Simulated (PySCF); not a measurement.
# CH₃NOSi (SMILES N#C[SiH2]O): what the fields show

```xyz
7

N     2.5147   -0.5907    0.2575
C     1.4536   -0.1804    0.1242
Si   -0.2833    0.4956   -0.0768
O    -1.3172   -0.7080   -0.3981
H    -0.3424    1.3079   -1.2792
H    -0.5803    1.1570    1.1934
H    -1.4417   -1.4764    0.1519
```

Geometry: GFN2-xTB.

Computed with PBE0/def2-SVPD, SCF density, gas phase (PySCF 2.14.0).

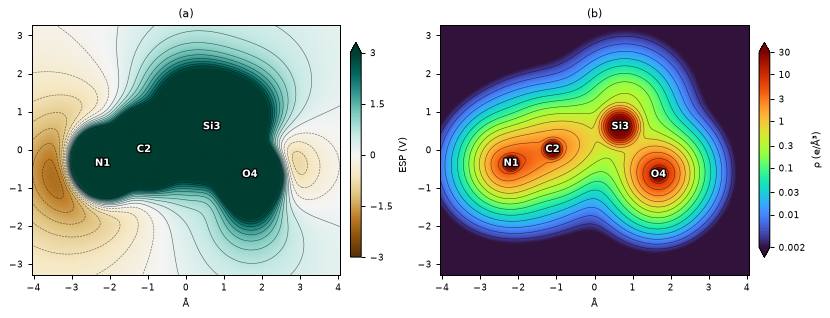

Figure 1. (a) electrostatic potential; (b) total electron density on the plane of atoms C2, Si3 and O4.

> Describe what can be read from this map.

The section cuts through N, C, Si and O sites.
C–N (1.15 Å): ρ at the midpoint is about 3.6 e/Å³.
Si–O (1.62 Å): ρ is about 1.2 e/Å³ halfway.
C–Si (1.87 Å): ρ is about 0.89 e/Å³ halfway.
In this plane, outside the dense part of the molecule, the potential is most negative (−2.0 V) near N1.

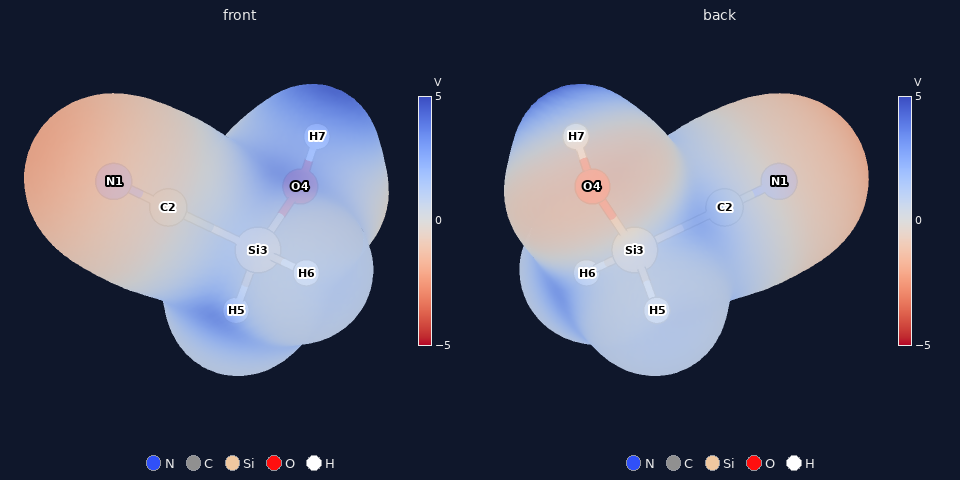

Figure 2. The molecular electrostatic potential painted on the density surface at 0.004 e/bohr³, seen from the front and from behind; red is negative and blue positive.

> Which sites attract a positive test charge, and which a negative one?

A positive charge is drawn to the negative regions and a negative charge to the positive ones. The most negative region (about −1.9 V) lies over N1, the most positive (about +4.0 V) over H7. N1 is a likely acceptor of a hydrogen bond.

> How polar is the molecule by this calculation?

Its dipole moment is 3.16 D.

Time and hardware: the TDDFT PBE0/def2-SVPD run behind this (7 atoms in its input) needed 14 s (wall time) on one thread of Arm Neoverse N1, with a peak memory of 0.45 GiB. The host was shared with other jobs.
